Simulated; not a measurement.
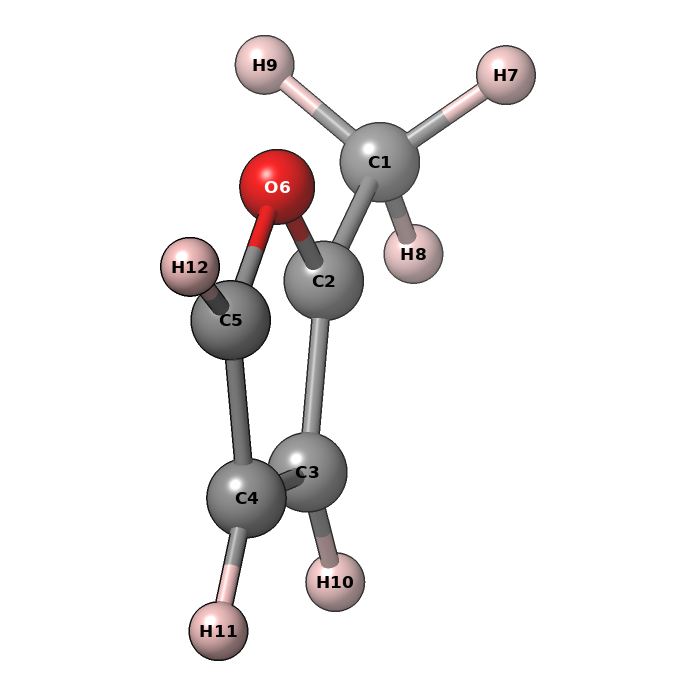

(Drawn from a calculation with the program.)

C3 lies behind C4. The molecule seen a little off the C4–C3 bond, C4 in front. Atoms fade into the background with distance from the viewer. The species has charge +1 and is a spin doublet. Geometry: the geometry of the neutral molecule.

Q: What is the torsion angle C5–C4–C3–C2? The sign is positive where the front bond must turn clockwise to cover the back bond.

A: 0°, synperiplanar (eclipsed).

Cost: the PBE-D4/def2-TZVPP run behind this (12 atoms in its input) took 6 s on 2 threads of AMD EPYC 7R13. The host was shared, so the time is rough. The program was a development build.
